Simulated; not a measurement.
# YCoO3: a trial structure relaxed, part 2 of 3

Aim: relax YCoO3 from this start, tetragonal perovskite type (P4mm, No. 99), and see where it ends.

DFT PBE, scalar-relativistic, plane waves, PAW.

## (3) Coarse relaxation

input.yaml

```yaml
crystal:
  lattice:
    - [3.6129796512, 0.0, 0.0]
    - [0.0, 3.6129796512, 0.0]
    - [0.0, 0.0, 3.6582550854]
  atoms:
    - { symbol: "Y", position: [0.0, 0.0, 0.0] }
    - { symbol: Co, position: [0.5, 0.5, 0.515] }
    - { symbol: O, position: [0.5, 0.5, 0.975] }
    - { symbol: O, position: [0.0, 0.5, 0.485] }
    - { symbol: O, position: [0.5, 0.0, 0.485] }
basis:
  ecutwfc: 420
kpoints:
  mp_grid: { grid: [6, 6, 6] }
hamiltonian:
  xc: pbe
scf:
  occupations: { method: gaussian, width: 0.1 }
  lower_state_search: "off"
output:
  forces: true
  stress: true
  eigenvalues: true
relax:
  adjacent_minimum: "off"
  f_tol: 0.04
  max_steps: 70
  cell: { stress_tol: 0.4 }
```

Launch:

```bash
$ dft run input.yaml --threads 1 --pin off --max-ram 2560MiB --backend cpu --events-out ev --progress --plain --runs-dir out
```

The log of the run:

```text
Warning: RAYON_NUM_THREADS=1 ignored (pool sized by the plan → 1); use --threads N
Engine: dft, aarch64-unknown-linux-gnu
Pseudopotentials: kind: paw
Pseudopotential: Y, paw, valence charge 11, recommended cutoff 420 eV (normal), Y.paw
Pseudopotential: Co, paw, valence charge 17, recommended cutoff 420 eV (normal), Co.paw
Pseudopotential: O, paw, valence charge 6, recommended cutoff 420 eV (normal), O.paw
Functional definition: PBE
  parameter kappa = 0.804
  parameter beta = 0.06672455060314922
  exchange = pbe_x(kappa = kappa, mu = beta*pi^2/3)
  correlation = pbe_c(beta = beta)
Crystal: 5 atoms, lattice volume = 47.753 Å³
Basis set: ecut = 420 eV, 933 PW (Γ), exchange–correlation on 50×50×50 points (8 copies of the dense FFT grid, shifted against one another)
Bands: 28, of which v1, the nominal top of the filled ones, is band 23 counted from 1 (22 counted from 0)
Symmetry: 8 space group operations
Space group: P4mm (ITA 99), of the structure as read, at distance tolerance 3.6e-5 Å
k-points: 40 of 216 (time reversal used)
Non-local potential: Y, projectors of the file, l = 0: 3, l = 1: 2, l = 2: 2, l = 3: 1
Non-local potential: Co, projectors of the file, l = 0: 3, l = 1: 2, l = 2: 3, l = 3: 1
Non-local potential: O, projectors of the file, l = 0: 2, l = 1: 2, l = 2: 1
PAW form: soft (Blöchl's): semilocal exchange-correlation on the pseudo side does not see the compensation charge
PAW one-centre angular grid: Y, 590 points (default); XC on 64 Gauss nodes
PAW one-centre angular grid: Co, 590 points (default); XC on 64 Gauss nodes
PAW one-centre angular grid: O, 110 points (default); XC on 64 Gauss nodes
Initial density: superposition of atomic densities (neutral atoms: chi_scale 0, normalization atom), corrected by the library's trained network
Initial wavefunctions: pseudopotential atomic-orbital guess
Functional: x = pbe(κ = 0.804, μ = 0.2195149727645171), c = pbe(β = 0.06672455060314922)
SCF iter   1: F=—  HF=-10679.455908 eV  |F-HF|=—  |Δ(HF+E_count)|=         —  Δρ=8.00e-3  dr2=1.09e-2  ethr=1.77e-3  ⟨swp⟩=6.0  Hψ=4293  notcnv=0
preconditioner: auto → Kerker (q_TF=auto, 2.711 Å⁻¹)  [metal: Δε(μ)=0.006 eV  Ē_g=13.018 eV  σ=0.100 eV  W_gap=0.03  n_scr=18 (ndim 8)  ℏωp=32.2 eV  f_vac=0.000  D(μ)=2.25/eV (n_scr^D=18)]
SCF iter   2: F=—  HF=-10679.453911 eV  |F-HF|=—  |Δ(HF+E_count)|=   2.00e-3  Δρ=4.14e-3  dr2=3.32e-3  ethr=2.37e-5  ⟨swp⟩=2.0  Hψ=1836  notcnv=0
SCF iter   3: F=—  HF=-10679.452856 eV  |F-HF|=—  |Δ(HF+E_count)|=   1.05e-3  Δρ=9.13e-4  dr2=5.71e-4  ethr=7.22e-6  ⟨swp⟩=2.5  Hψ=2001  notcnv=0  defer=1
SCF iter   4: F=—  HF=-10679.452750 eV  |F-HF|=—  |Δ(HF+E_count)|=   1.07e-4  Δρ=3.07e-4  dr2=8.91e-5  ethr=1.24e-6  ⟨swp⟩=1.9  Hψ=1259  notcnv=0  defer=1
SCF iter   5: F=—  HF=-10679.453928 eV  |F-HF|=—  |Δ(HF+E_count)|=   1.18e-3  Δρ=1.04e-4  dr2=8.41e-6  ethr=1.94e-7  ⟨swp⟩=2.0  Hψ=1647  notcnv=0  defer=1
SCF iter   6: F=—  HF=-10679.453926 eV  |F-HF|=—  |Δ(HF+E_count)|=   2.12e-6  Δρ=2.82e-5  dr2=2.91e-7  ethr=1.83e-8  ⟨swp⟩=2.2  Hψ=1637  notcnv=0  defer=2
SCF iter   7: F=-10679.453926 eV  HF=-10679.453926 eV  |F-HF|=1.20e-8  |Δ(HF+E_count)|=   4.20e-8  Δρ=1.08e-5  dr2=4.36e-8  ethr=2.17e-10  ⟨swp⟩=6.7  Hψ=4628  notcnv=0
SCF 1 converged in 7 iterations: F = -10679.453926 eV  dr2 = 4.36e-8
relax step   1: F+E_penalty+E_count = -10679.45392612 eV  Δ(F+E_penalty+E_count) = +0.000e0 eV  max|allowed force component| = 3.563e0 eV/Å  Δτ_max = 0.0000 Å  P = +22.261 GPa  Ω = 47.753 Å³  (7 SCF iters, dr2 threshold 1.00e-7 eV, accepted)
Crystal: 5 atoms, lattice volume = 50.293 Å³
Basis set: ecut = 420 eV, 973 PW (Γ), exchange–correlation on 50×50×50 points (8 copies of the dense FFT grid, shifted against one another)
Initial density: handed on by an earlier stage of this run
Initial wavefunctions: those handed on with the density
iter 1 solved again at ethr=5.27e-5 eV; its pass at ethr=3.10e-3 eV (dr2=2.42e-2 eV) is discarded
SCF iter   1: F=—  HF=-10679.762135 eV  |F-HF|=—  |Δ(HF+E_count)|=         —  Δρ=9.34e-3  dr2=2.46e-2  ethr=5.27e-5  ⟨swp⟩=1.0  Hψ=5550  notcnv=0
preconditioner: auto → Kerker (q_TF=auto, 2.688 Å⁻¹)  [metal: Δε(μ)=0.036 eV  Ē_g=12.653 eV  σ=0.100 eV  W_gap=0.20  n_scr=18 (ndim 8)  ℏωp=31.4 eV  f_vac=0.000  D(μ)=2.49/eV (n_scr^D=26)]
SCF iter   2: F=—  HF=-10679.758460 eV  |F-HF|=—  |Δ(HF+E_count)|=   3.67e-3  Δρ=4.23e-3  dr2=6.07e-3  ethr=5.27e-5  ⟨swp⟩=2.4  Hψ=1614  notcnv=0
SCF iter   3: F=—  HF=-10679.757739 eV  |F-HF|=—  |Δ(HF+E_count)|=   7.21e-4  Δρ=1.13e-3  dr2=9.28e-4  ethr=1.32e-5  ⟨swp⟩=2.4  Hψ=1694  notcnv=0
SCF iter   4: F=—  HF=-10679.757576 eV  |F-HF|=—  |Δ(HF+E_count)|=   1.63e-4  Δρ=3.83e-4  dr2=1.05e-4  ethr=2.02e-6  ⟨swp⟩=2.1  Hψ=1663  notcnv=0
SCF iter   5: F=—  HF=-10679.758856 eV  |F-HF|=—  |Δ(HF+E_count)|=   1.28e-3  Δρ=1.30e-4  dr2=8.32e-6  ethr=2.29e-7  ⟨swp⟩=2.0  Hψ=1799  notcnv=0
SCF iter   6: F=-10679.758857 eV  HF=-10679.758857 eV  |F-HF|=5.44e-8  |Δ(HF+E_count)|=   8.45e-7  Δρ=3.11e-5  dr2=4.24e-7  ethr=1.09e-9  ⟨swp⟩=4.0  Hψ=5448  notcnv=0
SCF 2 converged in 6 iterations: F = -10679.758857 eV  dr2 = 4.24e-7
relax step   2: F+E_penalty+E_count = -10679.75885677 eV  Δ(F+E_penalty+E_count) = -3.049e-1 eV  max|allowed force component| = 2.080e0 eV/Å  Δτ_max = 0.0293 Å  P = +7.151 GPa  Ω = 50.293 Å³  energy of the carried Pulay correction = -1.313e-2 eV  (6 SCF iters, dr2 threshold 5.00e-7 eV, accepted)
Crystal: 5 atoms, lattice volume = 51.740 Å³
Basis set: ecut = 420 eV, 1021 PW (Γ), exchange–correlation on 50×50×50 points (8 copies of the dense FFT grid, shifted against one another)
iter 1 solved again at ethr=7.58e-5 eV; its pass at ethr=3.10e-3 eV (dr2=3.49e-2 eV) is discarded
SCF iter   1: F=—  HF=-10679.895250 eV  |F-HF|=—  |Δ(HF+E_count)|=         —  Δρ=1.04e-2  dr2=3.49e-2  ethr=7.58e-5  ⟨swp⟩=1.0  Hψ=5546  notcnv=0
preconditioner: auto → Kerker (q_TF=auto, 2.675 Å⁻¹)  [metal: Δε(μ)=0.050 eV  Ē_g=12.480 eV  σ=0.100 eV  W_gap=0.28  n_scr=18 (ndim 8)  ℏωp=31.0 eV  f_vac=0.000  D(μ)=2.47/eV (n_scr^D=26)]
SCF iter   2: F=—  HF=-10679.890943 eV  |F-HF|=—  |Δ(HF+E_count)|=   4.31e-3  Δρ=5.63e-3  dr2=1.47e-2  ethr=7.58e-5  ⟨swp⟩=1.0  Hψ=1120  notcnv=0
SCF iter   3: F=—  HF=-10679.887085 eV  |F-HF|=—  |Δ(HF+E_count)|=   3.86e-3  Δρ=1.37e-3  dr2=1.53e-3  ethr=3.20e-5  ⟨swp⟩=2.0  Hψ=1618  notcnv=0
SCF iter   4: F=—  HF=-10679.886681 eV  |F-HF|=—  |Δ(HF+E_count)|=   4.04e-4  Δρ=6.54e-4  dr2=1.87e-4  ethr=3.32e-6  ⟨swp⟩=2.0  Hψ=1628  notcnv=0
SCF iter   5: F=—  HF=-10679.888069 eV  |F-HF|=—  |Δ(HF+E_count)|=   1.39e-3  Δρ=1.84e-4  dr2=1.63e-5  ethr=4.07e-7  ⟨swp⟩=2.0  Hψ=1613  notcnv=0
SCF iter   6: F=—  HF=-10679.888073 eV  |F-HF|=—  |Δ(HF+E_count)|=   4.50e-6  Δρ=4.14e-5  dr2=5.41e-7  ethr=3.55e-8  ⟨swp⟩=2.0  Hψ=1714  notcnv=0
SCF iter   7: F=-10679.888074 eV  HF=-10679.888074 eV  |F-HF|=2.93e-8  |Δ(HF+E_count)|=   4.58e-7  Δρ=1.12e-5  dr2=6.80e-8  ethr=1.09e-9  ⟨swp⟩=5.0  Hψ=4539  notcnv=0
SCF 3 converged in 7 iterations: F = -10679.888074 eV  dr2 = 6.80e-8
relax step   3: F+E_penalty+E_count = -10679.88807369 eV  Δ(F+E_penalty+E_count) = -1.292e-1 eV  max|allowed force component| = 6.872e-1 eV/Å  Δτ_max = 0.0645 Å  P = +0.223 GPa  Ω = 51.740 Å³  energy of the carried Pulay correction = -2.032e-2 eV  (7 SCF iters, dr2 threshold 5.00e-7 eV, accepted)
[... from here on, the SCF cycles and remarks between the steps are left out ...]
relax step   4: F+E_penalty+E_count = -10679.93366009 eV  Δ(F+E_penalty+E_count) = -4.559e-2 eV  max|allowed force component| = 8.252e-1 eV/Å  Δτ_max = 0.1951 Å  P = +2.353 GPa  Ω = 52.552 Å³  energy of the carried Pulay correction = -2.426e-2 eV  (8 SCF iters, dr2 threshold 5.00e-7 eV, accepted)
relax step   5: F+E_penalty+E_count = -10679.96092220 eV  Δ(F+E_penalty+E_count) = -2.726e-2 eV  max|allowed force component| = 4.005e-1 eV/Å  Δτ_max = 0.0857 Å  P = -0.209 GPa  Ω = 52.445 Å³  energy of the carried Pulay correction = -2.374e-2 eV  (7 SCF iters, dr2 threshold 5.00e-7 eV, accepted)
relax step   6: F+E_penalty+E_count = -10679.99009254 eV  Δ(F+E_penalty+E_count) = -2.917e-2 eV  max|allowed force component| = 1.801e-1 eV/Å  Δτ_max = 0.0388 Å  P = -0.976 GPa  Ω = 53.148 Å³  energy of the carried Pulay correction = -2.711e-2 eV  (7 SCF iters, dr2 threshold 5.00e-7 eV, accepted)
relax step   7: F+E_penalty+E_count = -10679.99809975 eV  Δ(F+E_penalty+E_count) = -8.007e-3 eV  max|allowed force component| = 2.979e-1 eV/Å  Δτ_max = 0.0439 Å  P = -0.102 GPa  Ω = 53.500 Å³  energy of the carried Pulay correction = -2.878e-2 eV  (7 SCF iters, dr2 threshold 5.00e-7 eV, accepted)
relax step   8: F+E_penalty+E_count = -10679.99955077 eV  Δ(F+E_penalty+E_count) = -1.451e-3 eV  max|allowed force component| = 8.328e-2 eV/Å  Δτ_max = 0.0135 Å  P = +0.175 GPa  Ω = 53.589 Å³  energy of the carried Pulay correction = -2.920e-2 eV  (6 SCF iters, dr2 threshold 5.00e-7 eV, accepted)
relax step   9: F+E_penalty+E_count = -10680.00069661 eV  Δ(F+E_penalty+E_count) = -1.146e-3 eV  max|allowed force component| = 1.299e-2 eV/Å  Δτ_max = 0.0065 Å  P = +0.074 GPa  Ω = 53.530 Å³  energy of the carried Pulay correction = -2.892e-2 eV  (6 SCF iters, dr2 threshold 4.33e-7 eV, accepted)
relax step  10: F+E_penalty+E_count = -10680.06666814 eV  Δ(F+E_penalty+E_count) = -6.597e-2 eV  max|allowed force component| = 1.753e-2 eV/Å  Δτ_max = 0.0000 Å  P = +1.943 GPa  Ω = 53.530 Å³  stress off target by 3.23e0 GPa  SCF on the basis re-selected at this cell (its energy is not comparable with the rows above)  (8 SCF iters)
relax step  11: F+E_penalty+E_count = -10680.06849580 eV  Δ(F+E_penalty+E_count) = -1.828e-3 eV  max|allowed force component| = 1.494e-1 eV/Å  Δτ_max = 0.0415 Å  P = -1.421 GPa  Ω = 55.180 Å³  energy of the carried Pulay correction = -8.496e-3 eV  (7 SCF iters, dr2 threshold 5.00e-7 eV, accepted)
relax step  12: F+E_penalty+E_count = -10680.07526293 eV  Δ(F+E_penalty+E_count) = -6.767e-3 eV  max|allowed force component| = 6.380e-2 eV/Å  Δτ_max = 0.0149 Å  P = +0.141 GPa  Ω = 55.068 Å³  energy of the carried Pulay correction = -7.705e-3 eV  (6 SCF iters, dr2 threshold 5.00e-7 eV, accepted)
relax step  13: F+E_penalty+E_count = -10680.07629555 eV  Δ(F+E_penalty+E_count) = -1.033e-3 eV  max|allowed force component| = 2.920e-2 eV/Å  Δτ_max = 0.0101 Å  P = -0.005 GPa  Ω = 54.936 Å³  energy of the carried Pulay correction = -6.957e-3 eV  (6 SCF iters, dr2 threshold 2.54e-7 eV, accepted)
Basis set: ecut = 420 eV, 1061 PW (Γ), exchange–correlation on 50×50×60 points (8 copies of the dense FFT grid, shifted against one another)
iter 1 solved again at ethr=1.25e-7 eV; its pass at ethr=3.10e-3 eV (dr2=5.77e-5 eV) is discarded
SCF iter   1: F=—  HF=-10680.083258 eV  |F-HF|=—  |Δ(HF+E_count)|=         —  Δρ=6.52e-4  dr2=1.65e-5  ethr=1.25e-7  ⟨swp⟩=3.1  Hψ=7283  notcnv=0
preconditioner: auto → Kerker (q_TF=auto, 2.649 Å⁻¹)  [metal: Δε(μ)=0.044 eV  Ē_g=12.349 eV  σ=0.100 eV  W_gap=0.24  n_scr=18 (ndim 8)  ℏωp=30.1 eV  f_vac=0.006  D(μ)=1.73/eV (n_scr^D=14)]
SCF iter   2: F=—  HF=-10680.084760 eV  |F-HF|=—  |Δ(HF+E_count)|=   1.50e-3  Δρ=3.39e-4  dr2=6.01e-6  ethr=3.59e-8  ⟨swp⟩=2.0  Hψ=1720  notcnv=0
SCF iter   3: F=—  HF=-10680.085080 eV  |F-HF|=—  |Δ(HF+E_count)|=   3.20e-4  Δρ=4.74e-5  dr2=2.24e-7  ethr=1.31e-8  ⟨swp⟩=2.2  Hψ=1654  notcnv=0
SCF iter   4: F=—  HF=-10680.085089 eV  |F-HF|=—  |Δ(HF+E_count)|=   8.68e-6  Δρ=8.74e-6  dr2=4.26e-8  ethr=4.87e-10  ⟨swp⟩=2.0  Hψ=2005  notcnv=0
SCF iter   5: F=—  HF=-10680.085089 eV  |F-HF|=—  |Δ(HF+E_count)|=   2.49e-8  Δρ=3.64e-6  dr2=1.09e-8  ethr=9.26e-11  ⟨swp⟩=2.0  Hψ=2044  notcnv=0
SCF iter   6: F=-10680.085089 eV  HF=-10680.085089 eV  |F-HF|=1.24e-10  |Δ(HF+E_count)|=  2.00e-10  Δρ=1.51e-6  dr2=1.69e-9  ethr=6.96e-12  ⟨swp⟩=4.0  Hψ=4052  notcnv=0
SCF 14 converged in 6 iterations: F = -10680.085089 eV  dr2 = 1.69e-9
relax step  14: F+E_penalty+E_count = -10680.08508872 eV  Δ(F+E_penalty+E_count) = -8.793e-3 eV  max|allowed force component| = 2.962e-2 eV/Å  Δτ_max = 0.0000 Å  P = +0.070 GPa  Ω = 54.936 Å³  stress off target by 2.76e-1 GPa  SCF on the basis re-selected at this cell (its energy is not comparable with the rows above)  (6 SCF iters)
basis re-selected at this cell: Δ(F+E_penalty+E_count) = -8.793e-3 eV, ΔP = +0.075 GPa vs the last step (what re-selecting the basis moved, of the pressure what is left beyond the Pulay correction that the steps carried, after the strain that the cell walked since its last selection, with what the two solves' SCF thresholds leave and, on support functions, any second-order correction that the steps lacked; it is no measure of the basis error at this ecutwfc). The dense FFT grid was sized anew with the basis: this SCF ran on 25×25×30 points, the steps before it on 25×25×27, so part of this shift can come from that change (see relax.cell in the input reference). This SCF's stress stands 2.76e-1 GPa from its target on what of the cell is left free (relax.cell.stress_tol is 4.00e-1 GPa) and its largest allowed force component is 2.96e-2 eV/Å (relax.f_tol is 4.00e-2 eV/Å): within both
SCF converged after 6 iterations
Free energy (F): -10680.085089 eV
Harris-Foulkes:  -10680.085089 eV  (|F-HF|=1.24e-10)
Internal energy: -10680.076414 eV  (E = F + TS)
E sigma→0 (E₀):  -10680.080752 eV
Entropy (-TS):   -0.008674 eV (-1.735 meV/atom)
Fermi energy:    12.570712 eV
--- Per-component energies (eV) ---
  E_band       = -379.577995
  E_kinetic    = 1281.478078
  E_local      = -5334.647149  (includes V_loc(G=0)·N_el)
  E_nonlocal   = 648.915870
  E_hartree    = 2177.624731
  E_xc         = -554.496623
  E_vxc        = -687.931692  (∫ρ·V_xc dr)
  E_paw        = -4811.657950  (= ΣΔE_a)
  E_vpaw       = -642.651732  (= ΣTr[D̂ρ^β])
  E_aug_tail   = 0.007262  (compensation charges beyond the density's cutoff)
  E_ewald      = -4087.300634
  E_smearing   = -0.008674  (= −TS)
  E_closure    = 0.000000  (closes the sum)
  Σ components = -10680.085089   (vs F -10680.085089, Δ=0.00e0)
--- Forces (eV/Å), atoms counted from 1 ---
  atom   1  Y     -0.00000000     0.00000000     0.02962042
  atom   2  Co    -0.00000000     0.00000000     0.02198280
  atom   3  O      0.00000000    -0.00000000    -0.01983847
  atom   4  O     -0.00000000    -0.00000000    -0.01588820
  atom   5  O      0.00000000     0.00000000    -0.01588820
  max |Σ_I F_I| component: 1.17e-5 eV/Å
--- Stress (GPa, compression-positive) ---
       -0.033587       0.000000       0.000000
        0.000000      -0.033587      -0.000000
        0.000000      -0.000000       0.276135
  P = ⅓ Tr σ = 0.0697 GPa (0.697 kbar)
--- Band table (eV; the first three rows and the last of 40) ---
  k-point 0: bands = ["-82.7816", "-46.0777", "-46.0777", "-46.0699", "-29.8534", "-10.1734", "-9.7230", "-9.7230", "-6.9811", "-5.5786", "-5.1233", "6.5827", "6.7668", "6.7668", "8.6765", "9.2580", "9.2580", "9.7708", "9.9325", "9.9325", "10.8369", "12.0793", "12.0793", "12.6760", "12.7377", "15.5322", "15.5953", "16.2640"]
  k-point 1: bands = ["-82.7816", "-46.0777", "-46.0777", "-46.0700", "-29.8522", "-10.2387", "-9.7202", "-9.7202", "-6.8405", "-5.5721", "-5.1695", "6.5272", "6.7460", "6.7460", "8.5340", "9.0307", "9.0307", "9.2791", "10.0627", "10.0627", "10.8478", "12.1528", "12.1528", "12.7150", "13.0660", "15.7530", "15.8901", "16.8439"]
  k-point 2: bands = ["-82.7817", "-46.0777", "-46.0777", "-46.0703", "-29.8497", "-10.3603", "-9.7145", "-9.7145", "-6.5259", "-5.5589", "-5.3063", "6.4728", "6.7037", "6.7037", "8.2729", "8.4644", "8.7176", "8.7176", "10.1867", "10.1867", "10.8699", "12.3000", "12.3000", "12.6837", "13.6408", "16.3565", "16.6068", "16.9838"]
  k-point 39: bands = ["-82.7817", "-46.0800", "-46.0800", "-46.0701", "-29.8076", "-10.1676", "-10.1676", "-9.9452", "-5.6097", "-5.6097", "-5.4266", "4.6084", "6.4306", "6.6604", "7.0699", "7.0699", "7.2985", "10.5000", "10.5000", "10.7194", "12.2962", "12.2962", "12.6348", "14.6997", "16.0184", "16.8067", "16.8067", "16.9802"]
--- Relaxed structure (12 steps of the walk, 12 accepted, 2 SCFs on fresh bases) ---
  F+E_penalty+E_count = -10680.08508872 eV   max|allowed force component| = 2.962e-2 eV/Å   (the final SCF, on the basis selected at the relaxed cell)
  cell:  # Å, volume = 54.9359 Å³
    - [3.6658667662801916, -4.79487921036154e-34, -3.4523130314603094e-32]
    - [9.589758420723082e-35, 3.6658667662801916, 0.0]
    - [-3.495575099499295e-32, 0.0, 4.087926796900858]
  atoms:
    - { symbol: Y, position: [-6.673893913495894e-33, 9.883310571778616e-83, 0.08931788800014245] }
    - { symbol: Co, position: [0.5, 0.5, 0.5185432516967567] }
    - { symbol: O, position: [0.5, 0.5, 0.9724508725973364] }
    - { symbol: O, position: [-2.1295691840587924e-33, 0.5, 0.439843993852882] }
    - { symbol: O, position: [0.5, 5.48582084872866e-67, 0.439843993852882] }
```

It took 1.9 min on 1 thread of Arm Neoverse V1, shared host; peak memory 0.38 GiB.

The steps of the relaxation:

```csv
step,E - E(step 1) (eV/cell),largest force component (eV/Å),pressure (GPa),volume (Å³)
1,0.0000,3.5633,22.26,47.75
2,-0.3049,2.0802,7.15,50.29
3,-0.4341,0.6872,0.22,51.74
4,-0.4797,0.8252,2.35,52.55
5,-0.5070,0.4005,-0.21,52.45
6,-0.5362,0.1801,-0.98,53.15
7,-0.5442,0.2979,-0.10,53.50
8,-0.5456,0.0833,0.17,53.59
9,-0.5468,0.0130,0.07,53.53
10,-0.6127,0.0175,1.94,53.53
11,-0.6146,0.1494,-1.42,55.18
12,-0.6213,0.0638,0.14,55.07
13,-0.6224,0.0292,-0.01,54.94
14,-0.6312,0.0296,0.07,54.94
```

Step 1 is the start. Steps 10, 14 each repeat the geometry before them on a plane-wave basis chosen anew, so the energy can jump there without any move.

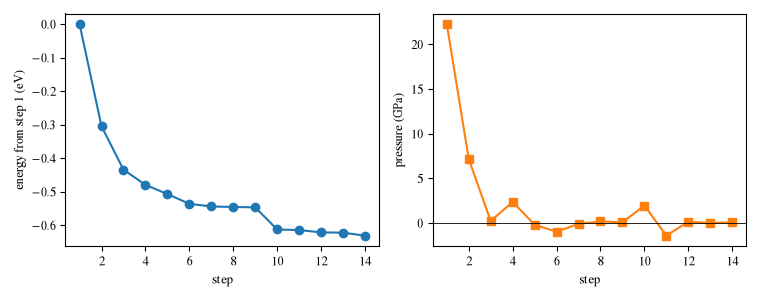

Energy and pressure along the relaxation.

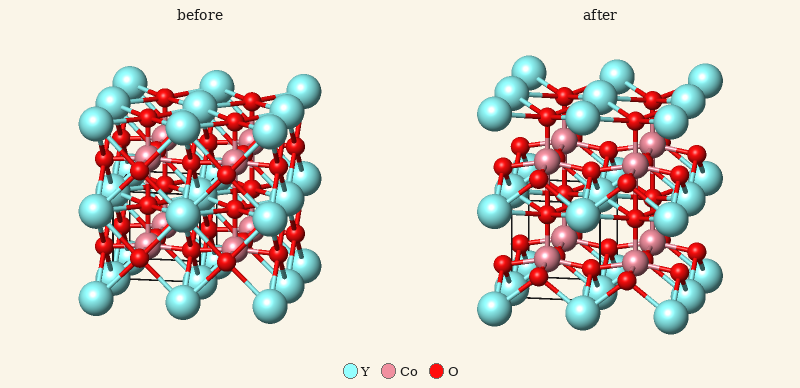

Before and after, at one scale.

|  | before | after | change |
| --- | --- | --- | --- |
| a (Å) | 3.613 | 3.666 | +1.5 % |
| b (Å) | 3.613 | 3.666 | +1.5 % |
| c (Å) | 3.658 | 4.088 | +11.7 % |
| volume (Å³/atom) | 9.55 | 10.99 | +15.0 % |
| shortest distance (Å) | 1.683 | 1.856 | +10.3 % |
| space group (0.01 Å) | P4mm | P4mm | same |

The run keeps the 8 symmetry operations of the start, so it could not have lowered the symmetry.

(Part 2 of 3 ends here.)
